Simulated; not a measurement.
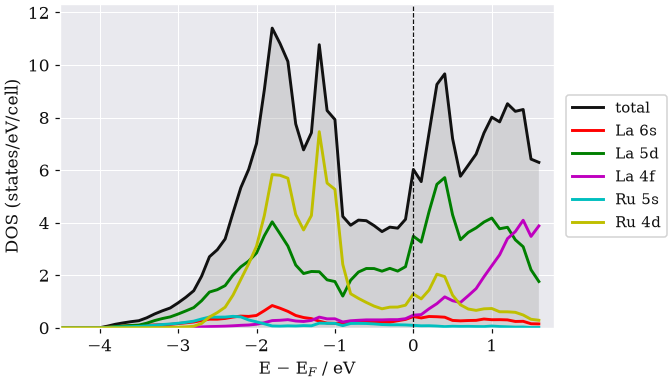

Density of states. Energies are counted from the Fermi level. The partial curves are projected on Löwdin-orthogonalised atomic shells.

Structure: La₃Ru, space group Pm-3m (No. 221), 4 atoms in the cell; a = 4.80 Å, b = 4.80 Å, c = 4.80 Å, α = 90.00°, β = 90.00°, γ = 90.00°.

Method: DFT PBE, scalar-relativistic, plane waves, PAW, no spin polarisation, 10×10×10 k mesh, 420 eV cutoff, Gaussian smearing of 0.1 eV.

**What is the density of states at the Fermi level?**

It is a metal. The density of states at the Fermi level isn't well fixed here: it changes fast, and within 0.3 eV it runs from 3.8 to 9.3 per eV and cell.

**Which states dominate at the Fermi level?**

By projected weight, the states within 0.3 eV of the Fermi level are La 5d (60 %) and Ru 4d (20 %).

The structure is an invented one, so it need not be a known or stable phase. The run has no spin polarisation, and a density of states this high at the Fermi level may favour a magnetic state.

Timing: the PBE single point behind this (4 atoms in its input) took 51 s of wall time on one thread of Arm Neoverse V1, with a peak memory of 0.5 GiB. The host was shared, and the program was a development build.
